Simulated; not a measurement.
**NaNbSe$_{3}$: density, localisation and related maps**

```xyz
20
Lattice="6.7147 0.0000 0.0000 0.0000 6.7147 0.0000 0.0000 0.0000 10.3602" Properties=species:S:1:pos:R:3 pbc="T T T"
Na    0.0000    3.3574    2.5901
Na    3.3574    0.0000    7.7702
Na    3.3574    0.0000    2.5901
Na    0.0000    3.3574    7.7702
Nb    0.0000    0.0000    0.0000
Nb    3.3574    3.3574    5.1801
Nb    0.0000    0.0000    5.1801
Nb    3.3574    3.3574    0.0000
Se    2.3262    5.6835    0.0000
Se    5.6835    2.3262    5.1801
Se    1.0312    2.3262    0.0000
Se    4.3885    5.6835    5.1801
Se    2.3262    1.0312    5.1801
Se    5.6835    4.3885    0.0000
Se    4.3885    1.0312    0.0000
Se    1.0312    4.3885    5.1801
Se    0.0000    0.0000    7.7702
Se    3.3574    3.3574    2.5901
Se    0.0000    0.0000    2.5901
Se    3.3574    3.3574    7.7702
```

Space group I4/mcm; a cell that goes back to a database of computed crystals (as listed there, or changed since), not necessarily the ambient phase; started from the SrTiO3-140 prototype, which need not be the ambient phase.

Method: DFT, r2SCAN+rVV10, plane waves, PAW.

Core electrons are frozen (PAW), and the valence fields are smoothed inside the atomic spheres.

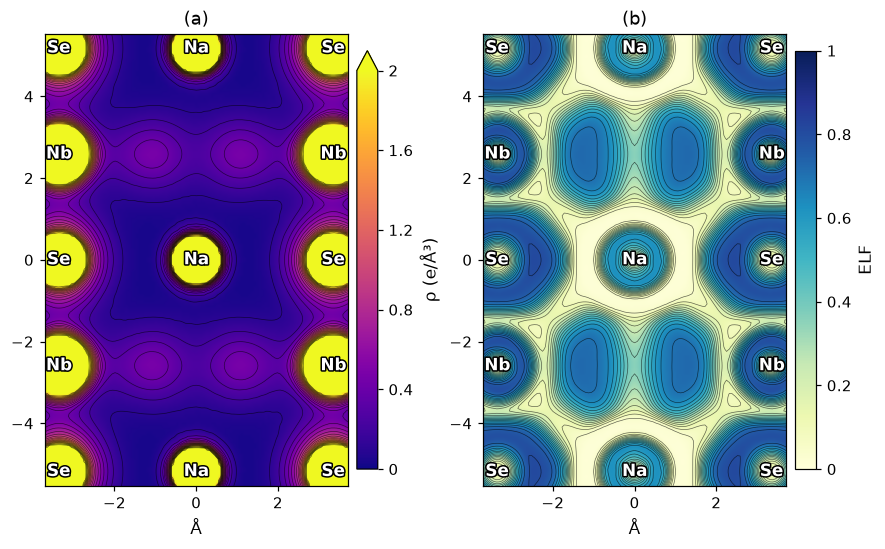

Figure 1. (a) valence charge density (pseudo); (b) electron localisation function on the (010) plane of the conventional cell.

> What does the map show?

- The section cuts through Na, Nb and Se sites.
- Nb–Se (2.59 Å): the density is about 0.44 e/Å³ at the midpoint; the ELF is about 0.40 at the midpoint.
- Na–Se (3.36 Å): ρ at the midpoint is about 0.07 e/Å³, with its minimum of 0.04 e/Å³ about 1.3 Å from Na; the ELF is about 0.40 at the midpoint (a closed-shell, largely ionic contact).
- Between the atoms the lowest density in this plane is 0.03 e/Å³.
- The features right at Na and Nb lie inside the PAW spheres, where the map follows smoothed inner orbitals and isn't to be read closely.

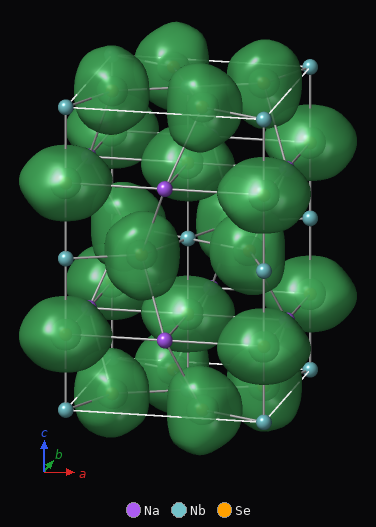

Figure 2. Isosurface of the electron localisation function at 0.6 (green), seen slightly off an axis. Only the valence region is drawn (cores and ρ < 0.01 e/Å³ removed). Sticks mark near contacts.

> Where are the electrons localised?

At this value the surface marks out twelve regions wrapped around Se (the valence shell of each), counted in one cell of 20 atoms. Regions shared between cells count once.


Nb–Se (2.54 Å): the ELF is about 0.40 at the midpoint. Na–Se (2.97 Å): the ELF is about 0.55 at the midpoint: an ionic contact with no shared pair.

Run time: the r2SCAN+rVV10 single point behind this (10 atoms in its input) needed 34 s of wall time on 4 threads of Arm Neoverse V1, with a peak memory of 1.9 GiB. The command was `dft run input.yaml --threads 4 --pin off --max-ram 4608MiB --backend cpu --events-out ev --progress --plain --runs-dir out`. The host was shared with other jobs. The program was a development build.
